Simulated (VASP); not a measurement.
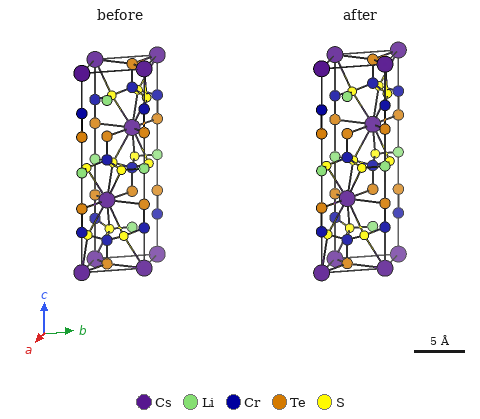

The structure of crystalline CsLiCr2Te2S3 (a generated structure, set up in R32) before (left) and after (right) a relaxation, at one scale.

The picture is a ball-and-stick view of the conventional cell (3 times the calculation's cell), seen slightly off an axis. Lengths and directions refer to the drawn axes.

The run lets cell and atoms move.

Computed with Kohn-Sham DFT of a periodic cell, RPBE, VASP PAW PBE potentials, recommended (VASP 6.6.1).

Input file:
```
SYSTEM = CsLiCr2Te2S3
PREC = Accurate
ENCUT = 600
EDIFF = 1E-6
ISMEAR = -1
SIGMA = 0.05
LREAL = .False.
LASPH = .True.
NELM = 100
ALGO = Normal
ISIF = 3
LWAVE = .False.
LCHARG = .False.
ISPIN = 2
MAGMOM = 0 0 3 3 0 0 0 0 0
LORBIT = 11
LMAXMIX = 4
GGA = RP
IBRION = 2
NSW = 40
EDIFFG = -0.005
KPAR = 4
```

Launched with:
```bash
cat potpaw_PBE.64/Cs_sv/POTCAR potpaw_PBE.64/Li_sv/POTCAR potpaw_PBE.64/Cr_pv/POTCAR potpaw_PBE.64/Te/POTCAR potpaw_PBE.64/S/POTCAR > POTCAR
mpirun -np 4 vasp_std > vasp.out
```

Summarise the run.

Answer. The run was cut off at its time limit before the relaxation converged, so the last structure is only a point on the way. The largest moves relative to the cell, 0.041 Å, are those of Te atoms. By element the largest moves are Te 0.041 Å, S 0.011 Å, Cr 0.003 Å. Cs and Li stay in place. Cell: a = b 6.639 → 6.756 Å (+1.8 %), c 20.639 → 21.138 Å (+2.4 %). Volume +6.1 %. Some distances before and after: Cs–S 4.040 → 4.128 Å, Cs–Te 3.843 → 3.914 Å, Li–S 2.415 → 2.469 Å, Cr–S 2.238 → 2.275 Å. The space group stays R32 (No. 155). Over 7 geometry steps the energy falls by 77.9 meV per cell of the calculation. Largest force component: 0.13 eV/Å at the start, 0.18 eV/Å at the end. Pressure: 1.74 GPa at the start and 0.06 GPa at the end.

The RPBE cell relaxation behind this (9 atoms in its input) was stopped at its time limit after 56 min of wall time on 4 MPI ranks of Intel Xeon Platinum 8375C (Ice Lake). The host was shared with other jobs.
